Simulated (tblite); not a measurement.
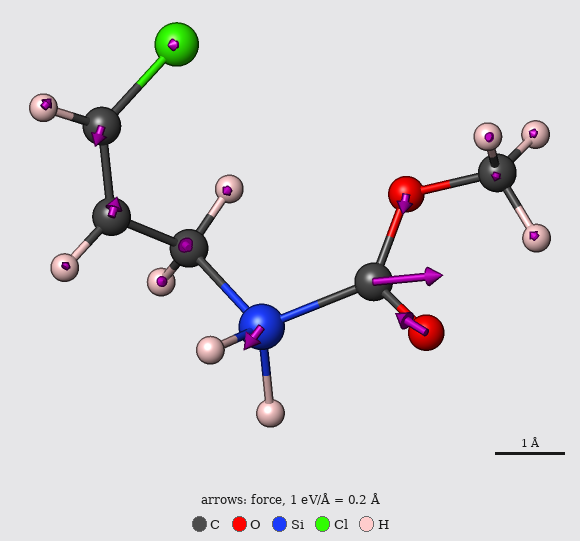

Starting geometry of C$_{5}$H$_{9}$ClO$_{2}$Si with the computed forces as purple arrows. Style: ball-and-stick. Shown at a tilt.

Computed with GFN2-xTB geometry optimisation, gas phase (tblite 0.8.0). 

Is this structure relaxed? If not, where do the atoms go?

Answer. It isn't relaxed: the largest force vector, on a C atom, is 5.56 eV/Å. The final displacements have little in common with the starting forces (cosine between the two patterns 0.17). Over 195 geometry steps the energy falls by 18.7 kcal/mol. An O atom moves most after the best rigid fit: 2.05 Å. By element the largest moves are O 2.05 Å, H 1.26 Å, Cl 1.12 Å, C 0.82 Å, Si 0.43 Å. Some distances before and after: C–Si 1.819 → 1.916 Å, C–Si 1.851 → 1.920 Å, C–O 1.395 → 1.335 Å, C–O 1.260 → 1.207 Å. Among the angles between lasting bonds that change: O–C–Si 124.8° → 110.5°, C–Si–C 115.8° → 105.7°, Cl–C–H 122.8° → 113.2°. Among other motions, groups turn about C–Si by about 95°, C–O by about 75°, C–Si by about 60°. Cost: 2.2 s on 1 thread of Intel(R) Xeon(R) CPU @ 2.60GHz, with other jobs on the host.
